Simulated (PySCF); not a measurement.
## Run report: C$_{3}$H$_{6}$N$_{2}$Si, geometry relaxation

C$_{3}$H$_{6}$N$_{2}$Si, computed with B3LYP-D3(BJ)/def2-SVP geometry optimisation from the GFN2-xTB point and Hessian, gas phase (PySCF 2.14.0).

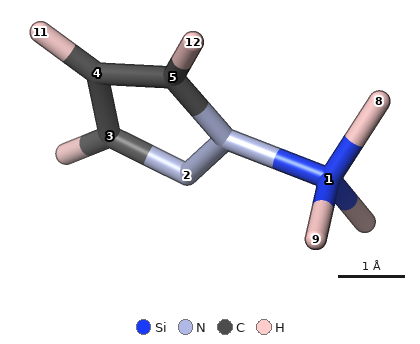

Figure 1. The starting structure (stick view, seen at a tilt; atoms are numbered from 1 in the order of the input).

**Input**
```
{"job": {"xc": "B3LYP", "basis": "def2-SVP", "kind": "refine"}, "charge": 0, "multiplicity": 1}
Si    -1.297084     0.166929    -2.997844
N     -0.372766    -1.469551    -1.091221
C      0.477181    -1.508882    -0.093588
C      1.109406    -0.263411     0.081644
C      0.566609     0.526832    -0.894899
N     -0.325727    -0.221007    -1.587936
H     -2.327468    -0.856665    -3.025054
H     -1.802695     1.521851    -2.767738
H     -0.421812     0.146259    -4.172188
H      0.613764    -2.410731     0.470656
H      1.843530     0.000626     0.814999
H      0.738118     1.552644    -1.152605
```

The first line tells a small driver script what to run in PySCF; the rest is the geometry in Å.

Command:
```bash
OMP_NUM_THREADS=1 python <driver script> task.json out
```

**Log**
```
step      E/eV     max force
  0    -14059.81453   1.3428
  1    -14059.90367   0.5483
  2    -14059.92238   0.1183
  3    -14059.92791   0.2400
  4    -14059.78689   1.3907
  5    -14059.93308   0.0671
  6    -14059.93564   0.1264
  7    -14059.93992   0.1189
  8    -14059.94495   0.0717
  9    -14059.94770   0.1685
 10    -14059.95057   0.0890
 11    -14059.95252   0.0436
 12    -14059.95276   0.0882
 13    -14059.95306   0.0719
 14    -14059.95276   0.1092
 15    -14059.95336   0.0163
 16    -14059.95336   0.0276
 17    -14059.95339   0.0065
```

**Trajectory as extended XYZ (Å, eV, eV/Å), 18 frames, from step=0 to step=17**
```
12
Properties=species:S:1:pos:R:3:forces:R:3 step=0 energy=-14059.81453
Si   -1.2971    0.1669   -2.9978    0.0910   0.0400  -0.0250
N    -0.3728   -1.4696   -1.0912   -0.7500  -1.0080  -0.4740
C     0.4772   -1.5089   -0.0936    0.1480   0.1460   0.0810
C     1.1094   -0.2634    0.0816    0.1290  -0.0390   0.1460
C     0.5666    0.5268   -0.8949    0.1840   0.5030  -0.0040
N    -0.3257   -0.2210   -1.5879    0.1240  -0.0940   0.3400
H    -2.3275   -0.8567   -3.0251   -0.4720  -0.2750  -0.1740
H    -1.8027    1.5219   -2.7677   -0.2360   0.4260  -0.0620
H    -0.4218    0.1463   -4.1722    0.1320  -0.0030  -0.4820
H     0.6138   -2.4107    0.4707    0.0650  -0.5690   0.3350
H     1.8435    0.0006    0.8150    0.4300   0.2210   0.4120
H     0.7381    1.5526   -1.1526    0.1550   0.6530  -0.0930
12
Properties=species:S:1:pos:R:3:forces:R:3 step=1 energy=-14059.90367
Si   -1.2946    0.1644   -3.0024   -0.0500  -0.0090  -0.0790
N    -0.3543   -1.4983   -1.0888   -0.3100  -0.3900  -0.2290
C     0.5036   -1.5231   -0.0876    0.0700   0.0090   0.0620
C     1.1172   -0.2621    0.1002    0.0920   0.0130   0.0910
C     0.5583    0.5351   -0.8708    0.0560   0.1910   0.0020
N    -0.3277   -0.2325   -1.5704    0.0310   0.0010   0.0910
H    -2.4022   -0.8033   -3.0647   -0.1310  -0.0770  -0.0160
H    -1.7766    1.5510   -2.8144   -0.0400   0.1540  -0.0120
H    -0.4510    0.0967   -4.2172    0.0630  -0.0190  -0.1380
H     0.6564   -2.4359    0.4766    0.0300  -0.1990   0.1070
H     1.8544    0.0161    0.8405    0.1490   0.0820   0.1520
H     0.7175    1.5769   -1.1166    0.0410   0.2420  -0.0300
12
Properties=species:S:1:pos:R:3:forces:R:3 step=2 energy=-14059.92238
Si   -1.2972    0.1598   -3.0116   -0.0180   0.0320  -0.0360
N    -0.3318   -1.5146   -1.1119    0.0270   0.0890  -0.0010
C     0.5288   -1.5359   -0.1046    0.0190   0.0190   0.0040
C     1.1146   -0.2589    0.1146   -0.0140  -0.0080  -0.0060
C     0.5367    0.5516   -0.8422   -0.0090  -0.0290   0.0070
N    -0.3329   -0.2278   -1.5615   -0.0050  -0.0300  -0.0110
H    -2.4664   -0.7565   -3.0305    0.0670   0.0840  -0.0040
H    -1.7057    1.5906   -2.8709    0.0380  -0.1090  -0.0260
H    -0.4668    0.0033   -4.2439   -0.0750  -0.0160   0.0830
H     0.7008   -2.4629    0.4451    0.0090   0.0290  -0.0280
H     1.8469    0.0263    0.8665   -0.0170  -0.0100  -0.0010
H     0.6740    1.6099   -1.0649   -0.0230  -0.0520   0.0200
12
Properties=species:S:1:pos:R:3:forces:R:3 step=3 energy=-14059.92791
Si   -1.2910    0.1575   -3.0119   -0.1430  -0.0180  -0.1680
N    -0.3019   -1.5192   -1.1362   -0.0350   0.0480  -0.0820
C     0.5516   -1.5412   -0.1253    0.0470   0.0700   0.0360
C     1.1032   -0.2539    0.1234   -0.0100  -0.0540   0.0040
C     0.5131    0.5606   -0.8209   -0.0050  -0.0010   0.0070
N    -0.3317   -0.2253   -1.5615    0.0120  -0.0360   0.0170
H    -2.5156   -0.6976   -2.9882    0.1820   0.1560  -0.0110
H    -1.6283    1.6138   -2.9113    0.0650  -0.1740  -0.0340
H    -0.4876   -0.0939   -4.2540   -0.1320   0.0300   0.1850
H     0.7431   -2.4746    0.4047    0.0160   0.0050  -0.0020
H     1.8212    0.0328    0.8863    0.0220   0.0100   0.0350
H     0.6248    1.6258   -1.0207   -0.0180  -0.0360   0.0120
12
Properties=species:S:1:pos:R:3:forces:R:3 step=4 energy=-14059.78689
Si   -1.2704    0.1734   -2.9966   -0.1660  -0.8610  -0.0660
N    -0.3081   -1.4853   -1.1164   -0.3680  -1.2320  -0.3270
C     0.5491   -1.5218   -0.1167   -0.0840  -0.1590   0.0120
C     1.1105   -0.2544    0.1243    0.1420  -0.0120   0.1230
C     0.5289    0.5444   -0.8249    0.0740   0.4990  -0.0250
N    -0.3211   -0.2242   -1.5620    0.0650   0.4330   0.2060
H    -2.4676   -0.6439   -3.0549   -0.5040  -0.4710   0.1940
H    -1.6860    1.5321   -2.9134   -0.1190   1.3790   0.1350
H    -0.5336   -0.0898   -4.2160    0.5790  -0.0180  -0.5870
H     0.7396   -2.4492    0.3971    0.0450  -0.4060   0.2560
H     1.8234    0.0122    0.8880    0.2220   0.1810   0.1870
H     0.6362    1.5914   -1.0243    0.1140   0.6690  -0.1090
12
Properties=species:S:1:pos:R:3:forces:R:3 step=5 energy=-14059.93308
Si   -1.2933    0.1559   -3.0119   -0.0350   0.0420  -0.0180
N    -0.3040   -1.5173   -1.1353   -0.0210  -0.0190  -0.0420
C     0.5552   -1.5407   -0.1278    0.0130   0.0010   0.0020
C     1.1046   -0.2550    0.1225   -0.0020   0.0090   0.0070
C     0.5062    0.5611   -0.8159    0.0060   0.0110   0.0140
N    -0.3398   -0.2235   -1.5552    0.0070  -0.0130   0.0040
H    -2.5143   -0.6843   -2.9910    0.0070   0.0400   0.0050
H    -1.6126    1.6106   -2.9303    0.0200  -0.0640   0.0020
H    -0.4924   -0.1034   -4.2386   -0.0070  -0.0270   0.0020
H     0.7536   -2.4754    0.3974    0.0080   0.0010  -0.0050
H     1.8268    0.0304    0.8827    0.0060   0.0100   0.0210
H     0.6110    1.6264   -1.0123   -0.0020   0.0090   0.0080
12
Properties=species:S:1:pos:R:3:forces:R:3 step=6 energy=-14059.93564
Si   -1.2907    0.1552   -3.0129   -0.0690  -0.0820  -0.0670
N    -0.2824   -1.5213   -1.1532    0.0270   0.0050   0.0070
C     0.5649   -1.5412   -0.1351    0.0170   0.0000   0.0060
C     1.0984   -0.2511    0.1315   -0.0080  -0.0430   0.0110
C     0.5041    0.5639   -0.8095   -0.0380  -0.0020  -0.0220
N    -0.3254   -0.2257   -1.5648   -0.0020   0.0250   0.0050
H    -2.5389   -0.6475   -2.9825    0.0510   0.0230   0.0400
H    -1.5907    1.6079   -2.9329    0.0430   0.0530  -0.0190
H    -0.5148   -0.1457   -4.2485   -0.0130   0.0180   0.0370
H     0.7678   -2.4767    0.3855    0.0100  -0.0190   0.0080
H     1.8069    0.0363    0.9049   -0.0090   0.0010  -0.0080
H     0.6018    1.6308   -0.9983   -0.0110   0.0200   0.0020
12
Properties=species:S:1:pos:R:3:forces:R:3 step=7 energy=-14059.93992
Si   -1.2897    0.1539   -3.0154   -0.0450  -0.1050  -0.0330
N    -0.2649   -1.5279   -1.1677    0.0430   0.0270   0.0260
C     0.5788   -1.5446   -0.1460    0.0060   0.0220   0.0000
C     1.0907   -0.2483    0.1358   -0.0090  -0.0480   0.0020
C     0.4876    0.5667   -0.7999   -0.0360  -0.0160  -0.0200
N    -0.3261   -0.2290   -1.5664    0.0100   0.0350   0.0020
H    -2.5636   -0.6064   -2.9594    0.0490   0.0210   0.0210
H    -1.5387    1.6159   -2.9522    0.0310   0.0670  -0.0310
H    -0.5287   -0.1945   -4.2479   -0.0290   0.0210   0.0380
H     0.7939   -2.4815    0.3675    0.0110  -0.0170   0.0020
H     1.7925    0.0433    0.9140   -0.0170  -0.0060  -0.0120
H     0.5692    1.6374   -0.9782   -0.0130  -0.0010   0.0040
12
Properties=species:S:1:pos:R:3:forces:R:3 step=8 energy=-14059.94495
Si   -1.2907    0.1497   -3.0167    0.0290   0.0140  -0.0360
N    -0.2434   -1.5310   -1.1873    0.0420   0.0470   0.0330
C     0.5950   -1.5480   -0.1608    0.0060   0.0230   0.0010
C     1.0810   -0.2463    0.1426   -0.0140  -0.0330  -0.0040
C     0.4680    0.5722   -0.7844   -0.0170  -0.0260  -0.0090
N    -0.3260   -0.2272   -1.5671    0.0150   0.0090  -0.0110
H    -2.5873   -0.5631   -2.9231    0.0030   0.0200   0.0000
H    -1.4723    1.6280   -2.9920    0.0040  -0.0340  -0.0200
H    -0.5537   -0.2551   -4.2473   -0.0440   0.0080   0.0560
H     0.8254   -2.4893    0.3394    0.0050   0.0090  -0.0090
H     1.7738    0.0477    0.9279   -0.0170  -0.0110  -0.0080
H     0.5311    1.6472   -0.9470   -0.0130  -0.0260   0.0070
12
Properties=species:S:1:pos:R:3:forces:R:3 step=9 energy=-14059.94770
Si   -1.2882    0.1457   -3.0194   -0.0870   0.0550  -0.0380
N    -0.2064   -1.5378   -1.2160    0.0480   0.0810   0.0360
C     0.6194   -1.5521   -0.1793    0.0110   0.0420   0.0070
C     1.0671   -0.2429    0.1541   -0.0220  -0.0520  -0.0060
C     0.4452    0.5768   -0.7661   -0.0280  -0.0380  -0.0220
N    -0.3169   -0.2296   -1.5744    0.0320   0.0180   0.0040
H    -2.6308   -0.4889   -2.8779    0.1490   0.0690  -0.0380
H    -1.3926    1.6370   -3.0426    0.0040  -0.1320  -0.0070
H    -0.5888   -0.3381   -4.2450   -0.0780   0.0110   0.0860
H     0.8697   -2.4973    0.3048    0.0000   0.0290  -0.0110
H     1.7421    0.0551    0.9537   -0.0200  -0.0180  -0.0160
H     0.4812    1.6570   -0.9077   -0.0110  -0.0650   0.0050
12
Properties=species:S:1:pos:R:3:forces:R:3 step=10 energy=-14059.95057
Si   -1.2894    0.1463   -3.0204    0.0540   0.0660  -0.0180
N    -0.1882   -1.5341   -1.2331    0.0230   0.0320   0.0140
C     0.6270   -1.5516   -0.1884    0.0010   0.0190  -0.0050
C     1.0592   -0.2432    0.1612   -0.0060  -0.0080   0.0060
C     0.4393    0.5796   -0.7576   -0.0160  -0.0150  -0.0170
N    -0.3064   -0.2248   -1.5815    0.0300   0.0100   0.0020
H    -2.6289   -0.4662   -2.8501   -0.0150   0.0220  -0.0250
H    -1.3647    1.6360   -3.0721   -0.0160  -0.0870   0.0100
H    -0.6189   -0.3718   -4.2441   -0.0380  -0.0020   0.0450
H     0.8818   -2.4988    0.2880    0.0030   0.0090   0.0000
H     1.7234    0.0531    0.9700   -0.0130  -0.0130  -0.0110
H     0.4669    1.6605   -0.8877   -0.0070  -0.0320  -0.0010
12
Properties=species:S:1:pos:R:3:forces:R:3 step=11 energy=-14059.95252
Si   -1.2882    0.1460   -3.0209    0.0030   0.0160   0.0020
N    -0.1582   -1.5390   -1.2533    0.0290   0.0100   0.0310
C     0.6412   -1.5523   -0.1962   -0.0060   0.0110  -0.0160
C     1.0485   -0.2408    0.1703   -0.0060  -0.0190   0.0000
C     0.4308    0.5792   -0.7520   -0.0270  -0.0240  -0.0210
N    -0.2895   -0.2298   -1.5942    0.0130   0.0300   0.0110
H    -2.6487   -0.4186   -2.8322    0.0240   0.0200  -0.0050
H    -1.3254    1.6332   -3.0876   -0.0090  -0.0260  -0.0020
H    -0.6543   -0.4126   -4.2430   -0.0110  -0.0040   0.0110
H     0.9042   -2.4987    0.2759    0.0050  -0.0110   0.0080
H     1.6965    0.0581    0.9912   -0.0100  -0.0090  -0.0140
H     0.4441    1.6602   -0.8739   -0.0050   0.0070  -0.0060
12
Properties=species:S:1:pos:R:3:forces:R:3 step=12 energy=-14059.95276
Si   -1.2849    0.1477   -3.0213   -0.0400  -0.0560  -0.0530
N    -0.1353   -1.5391   -1.2693   -0.0210   0.0180  -0.0330
C     0.6569   -1.5541   -0.2079    0.0080   0.0190   0.0070
C     1.0400   -0.2409    0.1766   -0.0130   0.0100  -0.0160
C     0.4154    0.5822   -0.7395    0.0150  -0.0010   0.0330
N    -0.2849   -0.2268   -1.5957    0.0000  -0.0510  -0.0130
H    -2.6655   -0.3649   -2.8117    0.0590   0.0210  -0.0060
H    -1.2839    1.6327   -3.1231    0.0110  -0.0170  -0.0030
H    -0.6794   -0.4704   -4.2334   -0.0330   0.0470   0.0670
H     0.9334   -2.5029    0.2545   -0.0090   0.0260  -0.0120
H     1.6791    0.0557    1.0035    0.0170   0.0140   0.0250
H     0.4102    1.6657   -0.8485    0.0070  -0.0300   0.0050
12
Properties=species:S:1:pos:R:3:forces:R:3 step=13 energy=-14059.95306
Si   -1.2852    0.1467   -3.0212   -0.0520  -0.0050   0.0440
N    -0.1309   -1.5413   -1.2714   -0.0220  -0.0170  -0.0310
C     0.6569   -1.5537   -0.2066    0.0050  -0.0080   0.0060
C     1.0380   -0.2406    0.1775    0.0000   0.0180  -0.0010
C     0.4166    0.5796   -0.7426    0.0140   0.0120   0.0230
N    -0.2793   -0.2307   -1.6008   -0.0090  -0.0160  -0.0030
H    -2.6634   -0.3640   -2.8087    0.0180  -0.0020   0.0010
H    -1.2851    1.6294   -3.1216    0.0100   0.0310   0.0070
H    -0.6845   -0.4593   -4.2312    0.0230  -0.0340  -0.0590
H     0.9316   -2.5009    0.2587   -0.0030   0.0040  -0.0040
H     1.6740    0.0579    1.0065    0.0110   0.0100   0.0160
H     0.4124    1.6619   -0.8542    0.0050   0.0080   0.0030
12
Properties=species:S:1:pos:R:3:forces:R:3 step=14 energy=-14059.95276
Si   -1.2868    0.1455   -3.0217    0.0230   0.0190  -0.0150
N    -0.1145   -1.5438   -1.2864    0.0600   0.0330   0.0850
C     0.6615   -1.5534   -0.2114   -0.0050   0.0090  -0.0050
C     1.0311   -0.2380    0.1842   -0.0020  -0.0590   0.0000
C     0.4156    0.5803   -0.7403   -0.0460  -0.0460  -0.0640
N    -0.2658   -0.2333   -1.6120    0.0100   0.0830   0.0230
H    -2.6663   -0.3529   -2.7902    0.0080   0.0140   0.0050
H    -1.2640    1.6309   -3.1249   -0.0160  -0.0270  -0.0040
H    -0.7101   -0.4763   -4.2411   -0.0020   0.0070   0.0170
H     0.9354   -2.5002    0.2527    0.0130  -0.0240   0.0150
H     1.6560    0.0635    1.0232   -0.0320  -0.0250  -0.0470
H     0.4089    1.6626   -0.8479   -0.0110   0.0180  -0.0100
12
Properties=species:S:1:pos:R:3:forces:R:3 step=15 energy=-14059.95336
Si   -1.2858    0.1467   -3.0216    0.0080  -0.0110  -0.0090
N    -0.1272   -1.5404   -1.2758   -0.0020  -0.0030  -0.0050
C     0.6582   -1.5535   -0.2089    0.0010  -0.0040   0.0010
C     1.0362   -0.2401    0.1793    0.0010   0.0040   0.0030
C     0.4156    0.5808   -0.7406    0.0010   0.0050   0.0040
N    -0.2770   -0.2294   -1.6026   -0.0010  -0.0080  -0.0030
H    -2.6628   -0.3610   -2.8027   -0.0070   0.0020   0.0040
H    -1.2774    1.6306   -3.1236    0.0000   0.0030  -0.0020
H    -0.6922   -0.4696   -4.2352   -0.0010   0.0070   0.0080
H     0.9334   -2.5013    0.2545   -0.0010   0.0020  -0.0010
H     1.6694    0.0585    1.0109    0.0010   0.0010   0.0010
H     0.4106    1.6635   -0.8495    0.0010   0.0010   0.0000
12
Properties=species:S:1:pos:R:3:forces:R:3 step=16 energy=-14059.95336
Si   -1.2854    0.1462   -3.0219   -0.0240   0.0080   0.0110
N    -0.1219   -1.5416   -1.2793   -0.0010   0.0030  -0.0030
C     0.6612   -1.5540   -0.2107    0.0010   0.0030   0.0020
C     1.0341   -0.2399    0.1807   -0.0020  -0.0020  -0.0020
C     0.4129    0.5807   -0.7391    0.0000  -0.0030   0.0010
N    -0.2750   -0.2305   -1.6043    0.0010  -0.0010   0.0010
H    -2.6671   -0.3510   -2.7968    0.0220   0.0060  -0.0050
H    -1.2690    1.6303   -3.1305    0.0000  -0.0100   0.0030
H    -0.6969   -0.4764   -4.2333    0.0010  -0.0070  -0.0090
H     0.9385   -2.5017    0.2516    0.0000   0.0020  -0.0010
H     1.6650    0.0593    1.0139    0.0010   0.0010   0.0030
H     0.4047    1.6636   -0.8463    0.0010  -0.0020   0.0000
12
Properties=species:S:1:pos:R:3:forces:R:3 step=17 energy=-14059.95339
Si   -1.2855    0.1465   -3.0218   -0.0050  -0.0040   0.0010
N    -0.1218   -1.5416   -1.2795    0.0020   0.0010   0.0020
C     0.6608   -1.5538   -0.2104    0.0000   0.0010   0.0000
C     1.0340   -0.2399    0.1809   -0.0010  -0.0020  -0.0010
C     0.4136    0.5806   -0.7394   -0.0010  -0.0020  -0.0010
N    -0.2742   -0.2305   -1.6048    0.0000   0.0030   0.0010
H    -2.6656   -0.3523   -2.7972    0.0030   0.0020   0.0000
H    -1.2704    1.6301   -3.1288    0.0010   0.0020   0.0000
H    -0.6979   -0.4757   -4.2344    0.0010  -0.0010  -0.0020
H     0.9374   -2.5014    0.2523    0.0010  -0.0010   0.0000
H     1.6646    0.0594    1.0144   -0.0010   0.0000  -0.0010
H     0.4060    1.6634   -0.8470    0.0000   0.0010   0.0000
```

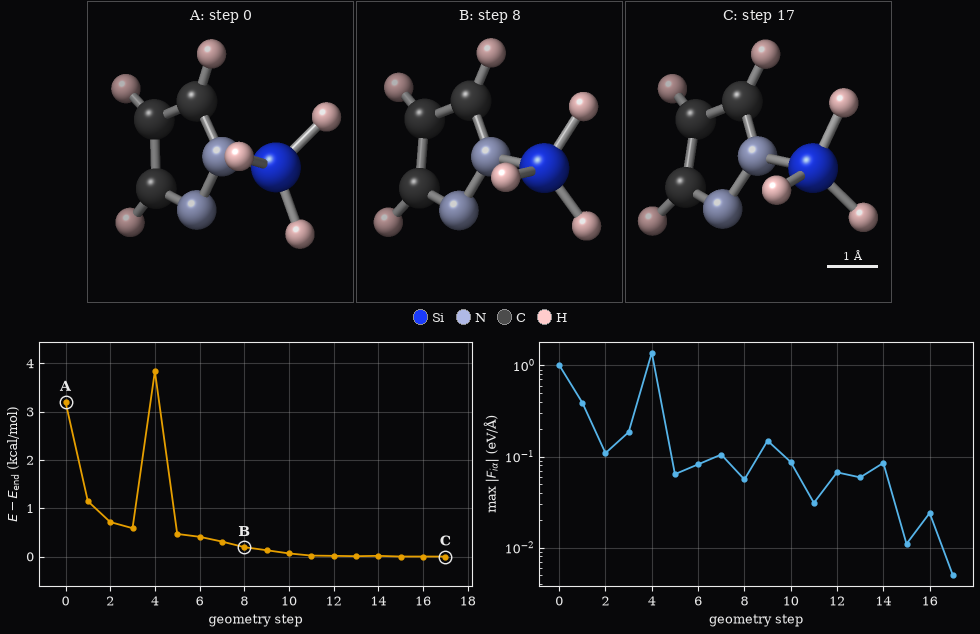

Figure 2. Frames of the relaxation (ball-and-stick view, seen at a tilt) above the curves, on which the letters mark them (steps are counted from 0).

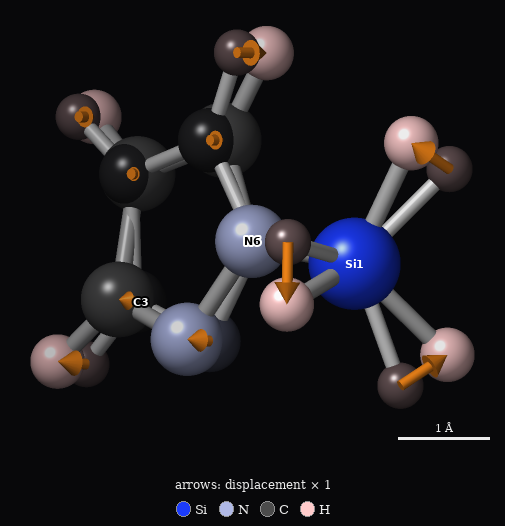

Figure 3. Start (faint) and end (solid) with the displacements as orange arrows, at true length (ball-and-stick view, seen at a tilt). The two geometries are laid on each other by the best rigid fit. The energy falls by 3.20 kcal/mol in 17 geometry steps. Largest force component: 1 eV/Å at the start, 0.005 eV/Å at the end. The atom that moves furthest after the best rigid fit is H9 (0.69 Å). By element the largest moves are H 0.69 Å, N 0.32 Å, C 0.22 Å, Si 0.03 Å. Distances before and after: Si1–H7 1.453 → 1.485 Å, Si1–N6 1.756 → 1.781 Å, Si1–H8 1.464 → 1.488 Å, Si1–H9 1.465 → 1.484 Å. Among the angles that change: N6–Si1–H7 104.6° → 109.7°, H7–Si1–H8 114.2° → 110.8°. (Atoms are counted from 1 in the order of the input.)

**Key numbers**

- outcome: converged
- total energy: −516.693761 hartree
- hardware: 1 CPU thread, shared host
- wall time: 2.3 min
- peak memory: 0.57 GiB

Hardware: one thread of Arm Neoverse V2. The machine was shared with other jobs.
